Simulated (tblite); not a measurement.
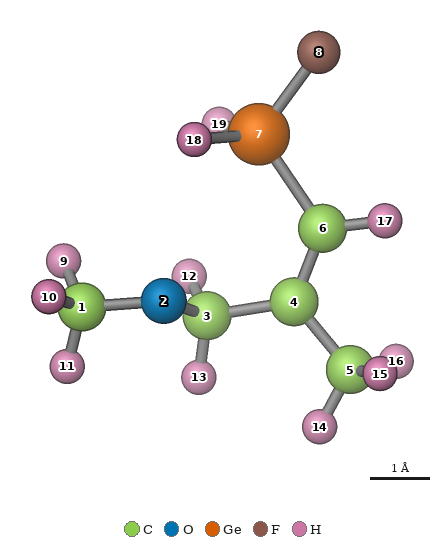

Figure 1. The input geometry (ball-and-stick view, seen at a tilt; atoms are numbered from 1 in the order of the input). Sticks mark near contacts. Bond lengths as drawn: C–C 1.36 to 1.52 Å, C–Ge 1.93 Å, C–H 1.09 to 1.12 Å, C–O 1.39 to 1.42 Å, F–Ge 1.75 Å and Ge–H 1.54 to 1.55 Å.

**Geometry relaxation, with input and output: C$_{5}$H$_{11}$FGeO (part 1 of 2)**

The run: geometry relaxation of C$_{5}$H$_{11}$FGeO. Method and program: GFN2-xTB geometry optimisation, gas phase (tblite 0.8.0).

It belongs to a series of runs on one base structure; here: C replaced by Ge.

**The input**
```
{"job": {"kind": "relax", "xc": "GFN2-xTB", "basis": "xTB"}, "charge": 0, "multiplicity": 1}
C      2.462400    -1.069700     0.146400
O      1.371700    -0.260400     0.566100
C      0.651100     0.170900    -0.543800
C     -0.586300     0.928800    -0.084600
C     -0.691100     2.405400    -0.299100
C     -1.611100     0.293600     0.541600
Ge    -1.648800    -1.601900     0.900500
F     -3.154600    -2.007700     1.704100
H      2.095100    -1.995000    -0.351700
H      3.035600    -1.377000     1.041400
H      3.133800    -0.504000    -0.527800
H      0.311500    -0.682100    -1.183100
H      1.269300     0.842700    -1.165000
H      0.219300     2.810800    -0.808200
H     -0.813600     2.938700     0.667900
H     -1.572600     2.627600    -0.935500
H     -2.470900     0.869800     0.868000
H     -0.466500    -1.996300     1.826600
H     -1.544100    -2.384900    -0.423200
```

The first line tells a small driver script what to run in tblite; the rest is the geometry in Å.

Machine: 1 CPU thread, shared host.

Launch command:
```bash
OMP_NUM_THREADS=1 python <driver script> task.json out
```

**Output**
```
step      E/eV     max force
  0    -735.65434    1.579
  1    -735.75359    0.995
  2    -735.80149    0.452
  3    -735.82513    0.491
  4    -735.84665    0.445
  5    -735.86919    0.402
  6    -735.88569    0.333
  7    -735.89539    0.201
  8    -735.90305    0.225
  9    -735.90963    0.230
 10    -735.91576    0.253
 11    -735.92179    0.225
 12    -735.92816    0.196
 13    -735.93501    0.227
 14    -735.94171    0.222
 15    -735.94722    0.142
 16    -735.95109    0.118
 17    -735.95393    0.124
 18    -735.95693    0.178
 19    -735.96062    0.181
 20    -735.96450    0.143
 21    -735.96837    0.147
 22    -735.97281    0.188
 23    -735.97883    0.231
 24    -735.98631    0.274
 25    -735.99368    0.205
 26    -735.99979    0.175
 27    -736.00529    0.178
 28    -736.01290    0.254
 29    -736.02339    0.317
 30    -736.03313    0.311
 31    -736.03441    0.365
 32    -736.04635    0.316
 33    -736.05251    0.272
 34    -736.07335    0.246
 35    -736.08040    0.201
 36    -736.08558    0.176
 37    -736.08875    0.133
 38    -736.09276    0.168
 39    -736.09627    0.161
 40    -736.09911    0.136
 41    -736.10129    0.170
 42    -736.10369    0.168
 43    -736.10674    0.176
 44    -736.11046    0.169
 45    -736.11455    0.193
 46    -736.11851    0.194
 47    -736.12275    0.177
 48    -736.12691    0.157
 49    -736.13116    0.210
 50    -736.13503    0.222
 51    -736.13976    0.194
 52    -736.14567    0.272
 53    -736.15317    0.263
 54    -736.15973    0.247
 55    -736.16617    0.253
 56    -736.17142    0.163
 57    -736.17730    0.193
 58    -736.18019    0.195
 59    -736.18407    0.159
 60    -736.18786    0.127
 61    -736.19270    0.166
 62    -736.19582    0.157
 63    -736.19622    0.227
 64    -736.19893    0.090
 65    -736.20009    0.083
 66    -736.20316    0.115
 67    -736.20486    0.116
 68    -736.20680    0.098
 69    -736.20824    0.084
 70    -736.20995    0.108
 71    -736.21188    0.125
 72    -736.21459    0.130
 73    -736.21721    0.118
 74    -736.21947    0.092
 75    -736.22155    0.139
 76    -736.22358    0.128
 77    -736.22589    0.122
 78    -736.22732    0.127
 79    -736.22853    0.109
 80    -736.22957    0.075
 81    -736.23054    0.066
 82    -736.23154    0.078
 83    -736.23271    0.087
 84    -736.23416    0.082
 85    -736.23603    0.087
 86    -736.23816    0.109
 87    -736.24019    0.112
 88    -736.24171    0.098
 89    -736.24280    0.056
 90    -736.24352    0.061
 91    -736.24442    0.082
 92    -736.24547    0.091
 93    -736.24668    0.081
 94    -736.24776    0.076
 95    -736.24855    0.068
 96    -736.24911    0.055
 97    -736.24953    0.044
 98    -736.24995    0.048
 99    -736.25025    0.031
100    -736.25050    0.030
101    -736.25071    0.032
102    -736.25094    0.041
103    -736.25120    0.034
104    -736.25141    0.024
105    -736.25153    0.020
106    -736.25161    0.029
107    -736.25168    0.026
108    -736.25177    0.023
109    -736.25190    0.026
110    -736.25205    0.032
111    -736.25225    0.039
112    -736.25253    0.043
113    -736.25289    0.044
114    -736.25326    0.042
115    -736.25351    0.027
116    -736.25364    0.024
117    -736.25375    0.034
118    -736.25386    0.031
119    -736.25399    0.024
120    -736.25412    0.018
121    -736.25416    0.015
122    -736.25420    0.014
123    -736.25425    0.016
124    -736.25432    0.018
125    -736.25438    0.019
126    -736.25444    0.018
127    -736.25451    0.020
128    -736.25461    0.026
129    -736.25476    0.032
130    -736.25495    0.031
131    -736.25514    0.029
132    -736.25535    0.035
133    -736.25561    0.040
134    -736.25592    0.058
135    -736.25621    0.049
136    -736.25644    0.068
137    -736.25666    0.032
138    -736.25683    0.021
139    -736.25694    0.018
140    -736.25701    0.019
141    -736.25706    0.018
142    -736.25714    0.017
143    -736.25722    0.017
144    -736.25732    0.021
145    -736.25742    0.026
146    -736.25757    0.031
147    -736.25787    0.035
148    -736.25834    0.057
149    -736.25890    0.048
150    -736.25938    0.063
151    -736.25985    0.055
152    -736.26017    0.047
153    -736.26051    0.052
154    -736.26095    0.033
155    -736.26128    0.057
156    -736.26182    0.049
157    -736.26263    0.063
158    -736.26385    0.077
159    -736.26436    0.105
160    -736.26541    0.065
161    -736.26627    0.075
162    -736.26700    0.077
163    -736.26770    0.055
164    -736.26805    0.057
165    -736.26866    0.053
166    -736.26909    0.048
167    -736.26941    0.052
168    -736.26954    0.074
169    -736.26989    0.042
170    -736.27020    0.036
171    -736.27064    0.063
172    -736.27121    0.054
173    -736.27206    0.053
174    -736.27306    0.065
175    -736.27395    0.060
176    -736.27475    0.062
177    -736.27556    0.084
178    -736.27391    0.236
179    -736.27396    0.388
180    -736.27767    0.196
181    -736.27910    0.064
182    -736.28007    0.085
183    -736.28240    0.111
184    -736.28328    0.085
185    -736.28412    0.063
186    -736.28475    0.093
187    -736.28552    0.050
188    -736.28630    0.078
189    -736.28689    0.059
190    -736.28768    0.075
191    -736.28833    0.048
192    -736.28880    0.040
193    -736.28912    0.051
194    -736.28937    0.041
195    -736.28962    0.043
196    -736.28991    0.053
197    -736.29014    0.039
198    -736.29039    0.030
199    -736.29058    0.022
200    -736.29070    0.022
201    -736.29078    0.019
202    -736.29084    0.016
203    -736.29089    0.012
204    -736.29094    0.017
205    -736.29100    0.021
206    -736.29106    0.019
207    -736.29113    0.014
208    -736.29118    0.011
209    -736.29120    0.008
```

**Trajectory as extended XYZ (Å, eV, eV/Å), 12 of the 210 frames kept, from step=0 to step=209**
```
19
Properties=species:S:1:pos:R:3:forces:R:3 step=0 energy=-735.65434
C     2.4624   -1.0697    0.1464    0.0800  -0.2570   0.4420
O     1.3717   -0.2604    0.5661    0.5720  -0.7170  -0.1360
C     0.6511    0.1709   -0.5438   -0.9540   0.6490  -0.4250
C    -0.5863    0.9288   -0.0846   -1.1500  -0.7410   0.7890
C    -0.6911    2.4054   -0.2991    0.4320   0.7590  -0.3670
C    -1.6111    0.2936    0.5416    0.8590   0.5800  -0.6030
Ge   -1.6488   -1.6019    0.9005    1.1810  -0.0800  -0.0640
F    -3.1546   -2.0077    1.7041    0.1780  -0.0070  -0.1270
H     2.0951   -1.9950   -0.3517    0.1830   0.5060   0.0830
H     3.0356   -1.3770    1.0414   -0.3670   0.2800  -0.3420
H     3.1338   -0.5040   -0.5278   -0.2690  -0.2510   0.1490
H     0.3115   -0.6821   -1.1831    0.2400   0.2180   0.3060
H     1.2693    0.8427   -1.1650    0.0080  -0.1260  -0.0180
H     0.2193    2.8108   -0.8082   -0.7660  -0.2920   0.4290
H    -0.8136    2.9387    0.6679    0.0570  -0.3410  -0.6480
H    -1.5726    2.6276   -0.9355    0.5190  -0.0320   0.4020
H    -2.4709    0.8698    0.8680    0.1550   0.0910  -0.0610
H    -0.4665   -1.9963    1.8266   -0.6860  -0.1410  -0.1740
H    -1.5441   -2.3849   -0.4232   -0.2710  -0.0990   0.3650
19
Properties=species:S:1:pos:R:3:forces:R:3 step=19 energy=-735.96062
C     2.3916   -1.0800    0.1673   -0.0180   0.0110  -0.0110
O     1.2480   -0.3452    0.5151   -0.1280   0.0110  -0.0940
C     0.6021    0.2222   -0.6060   -0.0500   0.0460  -0.0570
C    -0.6048    0.9741   -0.1069   -0.0380  -0.0420   0.0310
C    -0.6702    2.4607   -0.3305    0.0010  -0.0960   0.0050
C    -1.5379    0.2872    0.5457   -0.0320   0.0150   0.0410
Ge   -1.4690   -1.6275    0.9045    0.1350   0.0610  -0.1040
F    -3.0290   -1.9445    1.6417   -0.0700   0.0160   0.0270
H     2.1224   -1.9922   -0.3731    0.0130  -0.0900  -0.0310
H     2.9012   -1.3297    1.0928   -0.0110  -0.0730   0.0690
H     3.0615   -0.4855   -0.4611    0.0680   0.0520  -0.0320
H     0.2689   -0.5778   -1.2916    0.0590   0.0120   0.0030
H     1.2908    0.8743   -1.1630    0.0240   0.0160   0.0840
H     0.2325    2.8229   -0.8147    0.0040  -0.0050  -0.0130
H    -0.7816    2.9849    0.6177   -0.0290  -0.0500  -0.0100
H    -1.5234    2.7203   -0.9558   -0.0110  -0.0320   0.0150
H    -2.4119    0.7893    0.9379    0.0120   0.0840   0.0280
H    -0.5562   -2.2179    1.9322    0.0340   0.0410   0.0620
H    -1.5448   -2.5262   -0.3117    0.0380   0.0230  -0.0150
19
Properties=species:S:1:pos:R:3:forces:R:3 step=38 energy=-736.09276
C     2.2826   -1.2225    0.1407   -0.0360   0.0280   0.0230
O     0.9861   -0.6946    0.2931    0.0470   0.0380  -0.0310
C     0.5776    0.2370   -0.6897    0.0220   0.0560   0.0360
C    -0.6003    0.9901   -0.1244   -0.0640  -0.1210   0.0620
C    -0.7287    2.4617   -0.3892    0.0240  -0.0110   0.0040
C    -1.4613    0.3362    0.6475   -0.0250  -0.0140   0.0290
Ge   -1.3153   -1.5676    1.0060    0.0120   0.0250  -0.1660
F    -2.9461   -1.9891    1.5477   -0.0630   0.0140   0.0560
H     2.3061   -2.0798   -0.5399   -0.0570   0.0470  -0.0450
H     2.6107   -1.5399    1.1310   -0.0530  -0.0520  -0.0460
H     2.9655   -0.4515   -0.2271    0.0590  -0.0050  -0.0020
H     0.2876   -0.2859   -1.6171    0.0360   0.0480   0.0350
H     1.4002    0.9273   -0.9245   -0.0140  -0.0270   0.0220
H     0.1561    2.8695   -0.8690    0.0310  -0.0140  -0.0280
H    -0.8848    2.9763    0.5557    0.0090   0.0910   0.0030
H    -1.5914    2.6724   -1.0183   -0.0030  -0.0470  -0.0540
H    -2.2924    0.8705    1.0861   -0.0190   0.0070   0.0030
H    -0.5193   -2.0751    2.1624    0.0280  -0.0230   0.0460
H    -1.2427   -2.4258   -0.2304    0.0670  -0.0390   0.0530
19
Properties=species:S:1:pos:R:3:forces:R:3 step=57 energy=-736.17730
C     2.2258   -1.3044    0.0590   -0.0110   0.0070  -0.0220
O     0.9956   -0.6833    0.3446    0.0570  -0.0030   0.0190
C     0.6326    0.3347   -0.5598    0.0990  -0.0280  -0.0050
C    -0.6133    1.0166   -0.0613    0.0190  -0.0190  -0.0620
C    -0.7761    2.4512   -0.4749   -0.0050   0.0260   0.0150
C    -1.4798    0.3446    0.6866    0.0540  -0.0150  -0.0060
Ge   -1.2515   -1.5452    1.0864    0.0140  -0.0720  -0.1220
F    -2.9025   -2.0184    1.5287   -0.0410   0.0150   0.1110
H     2.1774   -1.8682   -0.8819    0.0230   0.0480   0.0530
H     2.4391   -1.9907    0.8822   -0.0850   0.1200  -0.1250
H     3.0267   -0.5537   -0.0111   -0.0740  -0.1090   0.0200
H     0.4545   -0.0855   -1.5636   -0.0140  -0.0340   0.0010
H     1.4520    1.0623   -0.6527    0.0320   0.0050   0.0690
H     0.1233    2.8183   -0.9635   -0.0110   0.0250  -0.0070
H    -0.9764    3.0774    0.3913   -0.0600   0.0050   0.0080
H    -1.6070    2.5605   -1.1708   -0.0210  -0.0230   0.0440
H    -2.3663    0.8294    1.0725    0.0220   0.0330  -0.0800
H    -0.4871   -1.9488    2.3103   -0.0270  -0.0370   0.0180
H    -1.0768   -2.4875   -0.0812    0.0300   0.0560   0.0720
19
Properties=species:S:1:pos:R:3:forces:R:3 step=76 energy=-736.22358
C     2.1716   -1.3933   -0.0280    0.0310  -0.0680  -0.0110
O     1.0062   -0.6873    0.3081    0.0040  -0.0830   0.0500
C     0.7473    0.4452   -0.4795   -0.0240  -0.0100  -0.0080
C    -0.5750    1.0311   -0.0689    0.0270   0.0240  -0.0120
C    -0.8487    2.4327   -0.5310   -0.0160   0.0510  -0.0320
C    -1.4488    0.3318    0.6430   -0.0100  -0.0300  -0.0400
Ge   -1.2050   -1.5206    1.1692   -0.0220  -0.1200  -0.0400
F    -2.8565   -1.9531    1.6790    0.0290   0.0360   0.0220
H     2.1549   -1.7112   -1.0786    0.0350   0.0450   0.0540
H     2.1958   -2.2745    0.6116   -0.0290   0.0320  -0.0220
H     3.0694   -0.7923    0.1618   -0.0480   0.0300  -0.0670
H     0.6988    0.1704   -1.5490    0.0580   0.0190   0.0530
H     1.5510    1.1892   -0.3562   -0.0220  -0.0220   0.0180
H     0.0148    2.8777   -1.0179    0.0510  -0.0230   0.0160
H    -1.1349    3.0564    0.3124   -0.0150   0.0300  -0.0010
H    -1.6734    2.4330   -1.2404   -0.0510   0.0250  -0.0180
H    -2.3934    0.7883    0.9025   -0.0110   0.0130   0.0290
H    -0.4601   -1.8694    2.4241    0.0320   0.0380  -0.0270
H    -1.0238   -2.5448    0.0784   -0.0190   0.0150   0.0350
```

Cost: the GFN2-xTB geometry optimisation behind this (19 atoms in its input) took 2.6 s on one thread of Arm Neoverse N1, with a peak memory of 0.18 GiB. The machine was shared, so the time is rough.
